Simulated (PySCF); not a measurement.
## Geometry relaxation, with input and output: C4H4F2

- system: C4H4F2, SMILES C=C=CC(F)F
- method: PBE0-D3(BJ)/def2-SVP geometry optimisation, gas phase (PySCF 2.14.0)

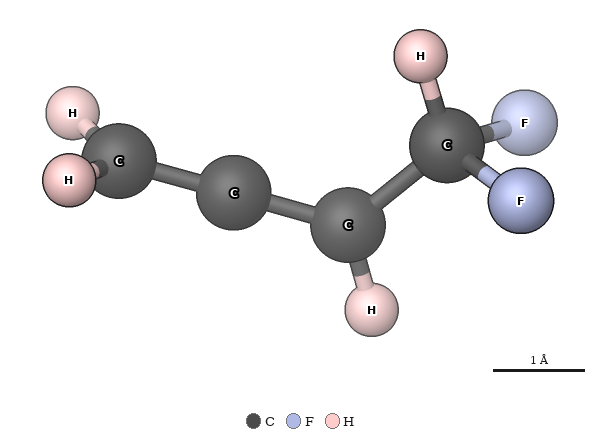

Figure 1. The starting structure (ball-and-stick view, seen at a tilt). Bond lengths as drawn: C–C 1.31 to 1.46 Å, C–F 1.37 to 1.39 Å and C–H 1.05 to 1.10 Å.

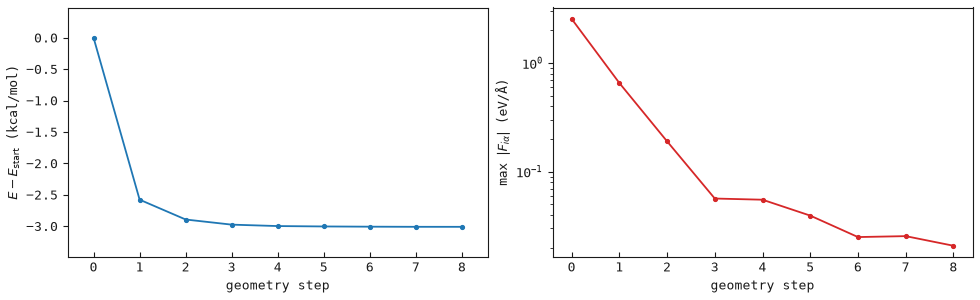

Figure 2. Progress of the relaxation, step by step (steps are counted from 0).

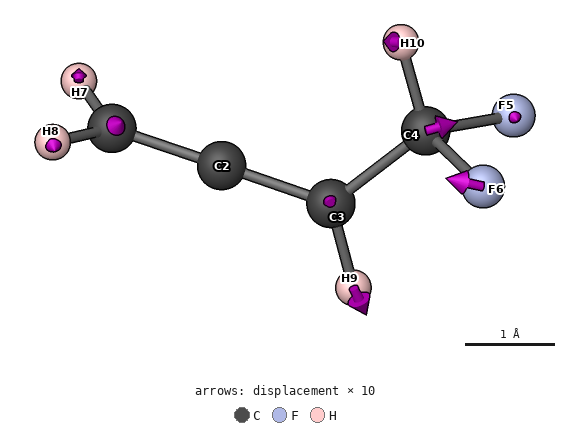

Figure 3. The starting structure with the displacements as pink arrows, magnified 10 times (ball-and-stick view, seen at a tilt). The two geometries are laid on each other by the best rigid fit. The energy falls by 3.01 kcal/mol in 8 geometry steps. The largest force component goes from 2.6 to 0.021 eV/Å. The largest move after the best rigid fit is that of F6, 0.047 Å. Largest moves by element: F 0.047 Å, H 0.041 Å, C 0.040 Å. Distances before and after: C3–H9 1.053 → 1.097 Å, C4–F5 1.391 → 1.353 Å, C1–H7 1.061 → 1.095 Å, C3–C4 1.462 → 1.495 Å. Among the angles that change: C3–C4–H10 116.4° → 112.4°, F5–C4–F6 103.3° → 106.9°, F5–C4–H10 106.4° → 108.7°. (Atoms are counted from 1 in the order of the input.)

The input and output of the run follow.

**Input**
```
{"job": {"xc": "PBE0", "basis": "def2-SVP", "d3": "d3bj", "grid": 1, "shake": 0.01, "kind": "geom"}, "charge": 0, "multiplicity": 1}
C      2.013360    -0.279080     0.669950
C      0.842490    -0.355840     0.075500
C     -0.324860    -0.444300    -0.521430
C     -1.406810     0.493710    -0.228340
F     -2.533560    -0.199410     0.201760
F     -1.844010     1.135630    -1.358400
H      2.214070    -0.778970     1.584010
H      2.804330     0.351240     0.249760
H     -0.514280    -1.198160    -1.231480
H     -1.200300     1.254260     0.537610
```

The first line tells a small driver script what to run in PySCF; the rest is the geometry in Å.

Run as:
```bash
OMP_NUM_THREADS=1 python <driver script> task.json out
```

**Log**
```
step   0  E = -353.80757652  max force = 0.049694
step   1  E = -353.81168370  max force = 0.012753
step   2  E = -353.81218701  max force = 0.003703
step   3  E = -353.81231696  max force = 0.001100
step   4  E = -353.81235304  max force = 0.001074
step   5  E = -353.81236312  max force = 0.000767
step   6  E = -353.81236876  max force = 0.000486
step   7  E = -353.81237207  max force = 0.000495
step   8  E = -353.81237255  max force = 0.000404
optimisation converged
```

**Trajectory as extended XYZ (Å, eV, eV/Å), 9 frames, from step=0 to step=8**
```
10
Properties=species:S:1:pos:R:3:forces:R:3 step=0 energy=-9627.59454
C     2.0134   -0.2791    0.6700   -0.8492   0.7531  -1.3889
C     0.8425   -0.3558    0.0755    0.4909  -0.1072   0.2222
C    -0.3249   -0.4443   -0.5214    1.1974   0.9098   1.1538
C    -1.4068    0.4937   -0.2283   -2.5554   0.3040  -0.1406
F    -2.5336   -0.1994    0.2018    0.9309   0.2388  -0.0814
F    -1.8440    1.1356   -1.3584    0.6074  -0.1866   0.3361
H     2.2141   -0.7790    1.5840    0.1948  -0.6649   1.1066
H     2.8043    0.3512    0.2498    0.0190  -0.0487  -0.0467
H    -0.5143   -1.1982   -1.2315   -0.3576  -1.1889  -1.1699
H    -1.2003    1.2543    0.5376    0.3218  -0.0093   0.0088
10
Properties=species:S:1:pos:R:3:forces:R:3 step=1 energy=-9627.70630
C     1.9559   -0.2885    0.7574    0.0607  -0.1924   0.2648
C     0.8138   -0.4188    0.1398    0.0244   0.1884  -0.0678
C    -0.3245   -0.4699   -0.5016   -0.2554  -0.3077  -0.0285
C    -1.4299    0.5212   -0.2826    0.6558  -0.0284  -0.1226
F    -2.5990   -0.1106   -0.0669   -0.0527   0.0397   0.0002
F    -1.5546    1.2627   -1.4076   -0.3021   0.0915  -0.0553
H     2.1513   -0.7945    1.7148   -0.0300   0.0752  -0.1663
H     2.7586    0.3198    0.3298    0.0156   0.0286  -0.0090
H    -0.5182   -1.2464   -1.2612    0.0346   0.1594   0.1498
H    -1.2063    1.2033    0.5566   -0.1508  -0.0544   0.0347
10
Properties=species:S:1:pos:R:3:forces:R:3 step=2 energy=-9627.72000
C     1.9595   -0.2915    0.7627   -0.0278  -0.0690   0.0369
C     0.8225   -0.4066    0.1304    0.0616   0.1046  -0.0336
C    -0.3158   -0.4672   -0.5127   -0.0891   0.0476  -0.0296
C    -1.4163    0.5253   -0.2941    0.0898   0.0633  -0.0470
F    -2.5722   -0.1173   -0.0394   -0.1904  -0.1660   0.0656
F    -1.6207    1.2587   -1.4159    0.0880  -0.0458   0.0484
H     2.1374   -0.8033    1.7146   -0.0145   0.0183  -0.0082
H     2.7726    0.3146    0.3494    0.0006  -0.0090  -0.0110
H    -0.5115   -1.2461   -1.2608    0.0154   0.0318   0.0141
H    -1.2083    1.2118    0.5441    0.0664   0.0242  -0.0355
10
Properties=species:S:1:pos:R:3:forces:R:3 step=3 energy=-9627.72354
C     1.9618   -0.2901    0.7617   -0.0177  -0.0176  -0.0160
C     0.8275   -0.3917    0.1228    0.0088   0.0566  -0.0223
C    -0.3128   -0.4569   -0.5170   -0.0078   0.0122   0.0127
C    -1.4192    0.5228   -0.2937   -0.0009   0.0329  -0.0125
F    -2.5675   -0.1357   -0.0191   -0.0247  -0.0242   0.0153
F    -1.6404    1.2450   -1.4184    0.0214  -0.0435   0.0386
H     2.1244   -0.8043    1.7137    0.0038  -0.0088   0.0228
H     2.7844    0.3078    0.3551   -0.0024  -0.0038   0.0017
H    -0.5066   -1.2374   -1.2614    0.0100  -0.0164  -0.0290
H    -1.2044    1.2189    0.5346    0.0094   0.0126  -0.0114
10
Properties=species:S:1:pos:R:3:forces:R:3 step=4 energy=-9627.72452
C     1.9625   -0.2872    0.7601    0.0010   0.0065  -0.0160
C     0.8317   -0.3777    0.1140    0.0003  -0.0098   0.0012
C    -0.3094   -0.4501   -0.5235    0.0244  -0.0006   0.0281
C    -1.4204    0.5201   -0.2917   -0.0552  -0.0144  -0.0055
F    -2.5590   -0.1490    0.0072    0.0262   0.0227   0.0070
F    -1.6646    1.2264   -1.4196   -0.0105   0.0038  -0.0093
H     2.1138   -0.8077    1.7110    0.0047  -0.0068   0.0088
H     2.7916    0.3080    0.3636    0.0029   0.0020   0.0055
H    -0.4992   -1.2322   -1.2678    0.0056  -0.0027  -0.0217
H    -1.1999    1.2277    0.5251    0.0006  -0.0008   0.0019
10
Properties=species:S:1:pos:R:3:forces:R:3 step=5 energy=-9627.72479
C     1.9680   -0.2874    0.7588    0.0040   0.0085  -0.0075
C     0.8369   -0.3690    0.1118   -0.0339   0.0001   0.0226
C    -0.3061   -0.4416   -0.5223    0.0136  -0.0290  -0.0173
C    -1.4266    0.5188   -0.2920   -0.0233  -0.0062   0.0394
F    -2.5558   -0.1586    0.0243    0.0387   0.0230  -0.0097
F    -1.6868    1.2110   -1.4246   -0.0108  -0.0008  -0.0138
H     2.1151   -0.8161    1.7063    0.0054   0.0000  -0.0026
H     2.8002    0.3078    0.3689    0.0027   0.0008   0.0028
H    -0.4910   -1.2234   -1.2687    0.0045   0.0016  -0.0162
H    -1.2068    1.2368    0.5161   -0.0009   0.0019   0.0023
10
Properties=species:S:1:pos:R:3:forces:R:3 step=6 energy=-9627.72494
C     1.9664   -0.2844    0.7578    0.0018   0.0070  -0.0028
C     0.8363   -0.3670    0.1092   -0.0080  -0.0250   0.0182
C    -0.3056   -0.4431   -0.5265    0.0062   0.0014  -0.0120
C    -1.4262    0.5165   -0.2900   -0.0057  -0.0174   0.0217
F    -2.5511   -0.1608    0.0389    0.0107   0.0117  -0.0073
F    -1.6970    1.2036   -1.4235   -0.0113   0.0014  -0.0082
H     2.1143   -0.8166    1.7034    0.0018   0.0037  -0.0058
H     2.7978    0.3147    0.3721    0.0003   0.0014  -0.0005
H    -0.4878   -1.2223   -1.2768    0.0040   0.0135  -0.0008
H    -1.2001    1.2376    0.5136    0.0002   0.0023  -0.0025
10
Properties=species:S:1:pos:R:3:forces:R:3 step=7 energy=-9627.72503
C     1.9668   -0.2823    0.7566    0.0040   0.0059   0.0003
C     0.8362   -0.3665    0.1089    0.0049  -0.0255   0.0149
C    -0.3047   -0.4427   -0.5285   -0.0044   0.0183  -0.0082
C    -1.4276    0.5138   -0.2873    0.0132  -0.0109  -0.0023
F    -2.5479   -0.1646    0.0520   -0.0111  -0.0086   0.0075
F    -1.7091    1.1946   -1.4223   -0.0016   0.0061  -0.0055
H     2.1193   -0.8179    1.6996   -0.0038   0.0017  -0.0054
H     2.7954    0.3218    0.3727   -0.0016   0.0026  -0.0035
H    -0.4836   -1.2174   -1.2843    0.0006   0.0105   0.0041
H    -1.1977    1.2395    0.5111   -0.0003  -0.0002  -0.0019
10
Properties=species:S:1:pos:R:3:forces:R:3 step=8 energy=-9627.72505
C     1.9680   -0.2800    0.7546    0.0030   0.0008   0.0058
C     0.8367   -0.3661    0.1085    0.0048  -0.0116  -0.0005
C    -0.3034   -0.4410   -0.5305   -0.0055   0.0200  -0.0055
C    -1.4294    0.5106   -0.2844    0.0208   0.0025  -0.0103
F    -2.5438   -0.1709    0.0670   -0.0195  -0.0146   0.0073
F    -1.7229    1.1850   -1.4207    0.0022  -0.0006   0.0047
H     2.1242   -0.8194    1.6947   -0.0002   0.0004  -0.0010
H     2.7934    0.3296    0.3722   -0.0035   0.0012  -0.0033
H    -0.4793   -1.2108   -1.2917   -0.0013   0.0023   0.0037
H    -1.1965    1.2412    0.5087   -0.0007  -0.0005  -0.0008
```

**Results in brief**

```csv
quantity,value
outcome,converged
total energy,−353.812373 hartree
dipole moment,2.44 D
point group,C1
hardware,"1 CPU thread, shared host"
wall time,32 s
peak memory,0.41 GiB
```

Hardware: one thread of Arm Neoverse V1. The machine was shared with other jobs.
